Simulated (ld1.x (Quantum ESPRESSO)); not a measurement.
**Pseudopotential generation for germanium: TM, LDA (PZ)**

Aim: build the potential from the settings below, then test how well it stands in for the atom: other configurations, scattering, ghost states and the plane-wave cutoff that it needs.

Program: ld1.x (Quantum ESPRESSO) 7.5. Reference atom: LDA (PZ), scalar-relativistic, spherical and spin-unpolarised. All values are calculated.

## Step 1: Settings

The settings as typed:

```
element                 : germanium (Ge, Z = 32)
type                    : norm-conserving Troullier–Martins (Kleinman–Bylander form)
frozen core             : [Ar]
valence charge          : 14
reference configuration : 3d10 4s2 4p2
partial waves           : 4s (bound): rc 1.35 bohr; 4p (bound): rc 1.80 bohr; 3d (bound): rc 0.75 bohr
local potential         : the d channel
core correction         : Bessel-smoothed model core, default radius (core density twice the valence density)
```

An earlier all-electron run gives the scale for the radii.

All-electron outer shells of the reference configuration (LDA (PZ), scalar-relativistic, ld1.x):

```csv
shell,level (eV),outermost node (bohr),outermost maximum (bohr)
3s,-167.73,0.26,0.54
3p,-115.38,0.23,0.54
3d,-29.55,–,0.50
4s,-11.95,0.77,1.73
4p,-4.05,0.82,2.19
```

## Step 2: Generation

Ge.in

```
 &input
   title='Ge', zed=32., rel=1, dft='PZ', iswitch=3,
   config='[Ar] 3d10 4s2 4p2',
   nld=3, rlderiv=1.95, eminld=-4.0, emaxld=5.0, deld=0.02
 /
 &inputp
   pseudotype=2, tm=.true., lloc=2,
   nlcc=.true., new_core_ps=.true.,
   file_pseudopw='Ge.UPF', file_wfcaegen='ae.wfc', file_wfcncgen='nc.wfc', file_beta='beta', file_chi='chi'
 /
3
4S  1  0   2.00   0.00  1.35  1.35  0.0
4P  2  1   2.00   0.00  1.80  1.80  0.0
3D  3  2  10.00   0.00  0.75  0.75  0.0
 &test
   configts(1)='3d10 4s2 4p2'
 /
```

Command:

```console
$ ld1.x < Ge.in > Ge.out
```

The output, Ge.out (without the banner and most projector matrices):

```text
     Program LD1 v.7.5
     --------------------------- All-electron run ----------------------------

     Ge
     scalar relativistic calculation

     atomic number is 32.00
     dft =PZ   lsd =0 sic =0 latt =0  beta=0.20 tr2=1.0E-14
     Exchange-correlation= PZ
                           (   1   1   0   0   0   0   0)
     mesh =1207 r(mesh) = 100.41023 a.u. xmin = -7.00 dx = 0.01250
     1 Ry =  13.60569312 eV, c = 137.03599908

     n l     nl                  e(Ry)          e(Ha)          e(eV)
     1 0     1S 1( 2.00)      -804.1611      -402.0806    -10941.1695
     2 0     2S 1( 2.00)      -100.6529       -50.3264     -1369.4521
     2 1     2P 1( 6.00)       -88.0558       -44.0279     -1198.0608
     3 0     3S 1( 2.00)       -12.3282        -6.1641      -167.7335
     3 1     3P 1( 6.00)        -8.4803        -4.2401      -115.3798
     3 2     3D 1(10.00)        -2.1721        -1.0861       -29.5534
     4 0     4S 1( 2.00)        -0.8783        -0.4391       -11.9492
     4 1     4P 1( 2.00)        -0.2978        -0.1489        -4.0524

     final scf error:  4.7E-15 reached in  30 iterations

     Etot =   -4191.792465 Ry,   -2095.896232 Ha,  -57032.241908 eV

     Ekin =    4266.124265 Ry,    2133.062132 Ha,   58043.577571 eV
     Encl =  -10108.779457 Ry,   -5054.389729 Ha, -137536.951145 eV
     Eh   =    1803.889143 Ry,     901.944572 Ha,   24543.162109 eV
     Exc  =    -153.026415 Ry,     -76.513207 Ha,   -2082.030442 eV

     normalization and overlap integrals

     s(1S/1S) =  1.000000  <r> =   0.0471  <r2> =    0.0030  r(max) =   0.0309
     s(2S/2S) =  1.000000  <r> =   0.2104  <r2> =    0.0522  r(max) =   0.1754
     s(2P/2P) =  1.000000  <r> =   0.1839  <r2> =    0.0414  r(max) =   0.1418
     s(3S/3S) =  1.000000  <r> =   0.6254  <r2> =    0.4515  r(max) =   0.5402
     s(3P/3P) =  1.000000  <r> =   0.6478  <r2> =    0.4946  r(max) =   0.5402
     s(3D/3D) =  1.000000  <r> =   0.7371  <r2> =    0.6985  r(max) =   0.5012
     s(4S/4S) =  1.000000  <r> =   2.1065  <r2> =    5.1396  r(max) =   1.7277
     s(4P/4P) =  1.000000  <r> =   2.8791  <r2> =    9.9061  r(max) =   2.1908

     ------------------------ End of All-electron run ------------------------

     --------------------- Generating NC pseudopotential ---------------------

      Generating local pot.: lloc=2, matching radius rcloc =   0.7500

      Computing core charge for nlcc:

       r > 0.29 : true rho core
      Core charge pseudized with two Bessel functions
      Integrated core pseudo-charge :  14.89

      Wfc   4S  rcut= 1.362  Using Troullier-Martins method

      Wfc   4P  rcut= 1.794  Using Troullier-Martins method

     ------------------- End of pseudopotential generation -------------------

     [... the all-electron block is printed once more ...]


     Computing logarithmic derivative in   1.94553
     Computing logarithmic derivative in   1.94553
     Computing the partial wave expansion
     R is outside the sphere for l=    0 j= 0.00
     R is outside the sphere for l=    1 j= 0.00
       no projector for channel:   2

     ---------------------- Testing the pseudopotential ----------------------

     Ge
     scalar relativistic calculation

     atomic number is 32.00   valence charge is 14.00
     dft =PZ   lsd =0 sic =0 latt =0  beta=0.20 tr2=1.0E-14
     mesh =1207 r(mesh) = 100.41023 xmin = -7.00 dx = 0.01250

     n l     nl             e AE (Ry)        e PS (Ry)    De AE-PS (Ry)
     3 2     3D   1(10.00)       -2.17214       -2.17214        0.00001
     1 0     4S   1( 2.00)       -0.87825       -0.87825       -0.00000
     2 1     4P   1( 2.00)       -0.29784       -0.29784       -0.00000

     eps = 1.9E-15  iter = 23

     Etot =   -4191.792465 Ry,   -2095.896232 Ha,  -57032.241908 eV
     Etotps =  -252.416262 Ry,    -126.208131 Ha,   -3434.298204 eV

     Ekin =     276.909720 Ry,     138.454860 Ha,    3767.548676 eV
     Encl =    -604.666288 Ry,    -302.333144 Ha,   -8226.903959 eV
     Ehrt =     168.972277 Ry,      84.486138 Ha,    2298.984942 eV
     Ecxc =     -96.706833 Ry,     -48.353417 Ha,   -1315.763495 eV
     (Ecc =     -63.061532 Ry,     -31.530766 Ha,    -857.995851 eV)
     Epseu=       3.074862 Ry,       1.537431 Ha,      41.835632 eV

     ---------------------- End of pseudopotential test ----------------------
```

Run time: 1.8 s. Hardware: 1 thread, shared host. (Generation and the later configuration tests together.)

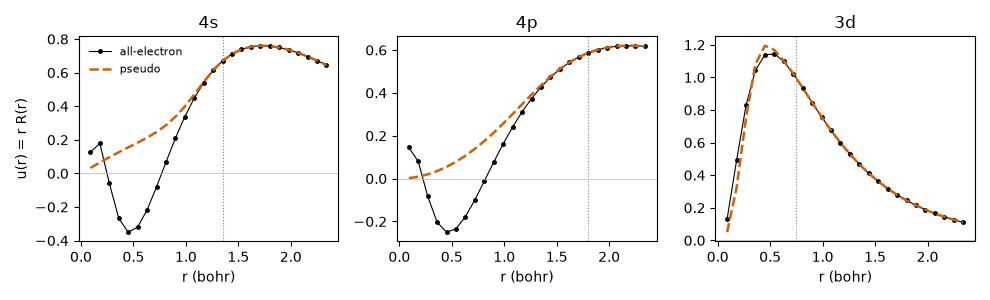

All-electron and pseudo partial waves (4s, 4p, 3d), with the matching radii dotted. The curves join 26 sampled radii, too few to resolve the innermost nodes.

(Continued in part 2 of 2.)
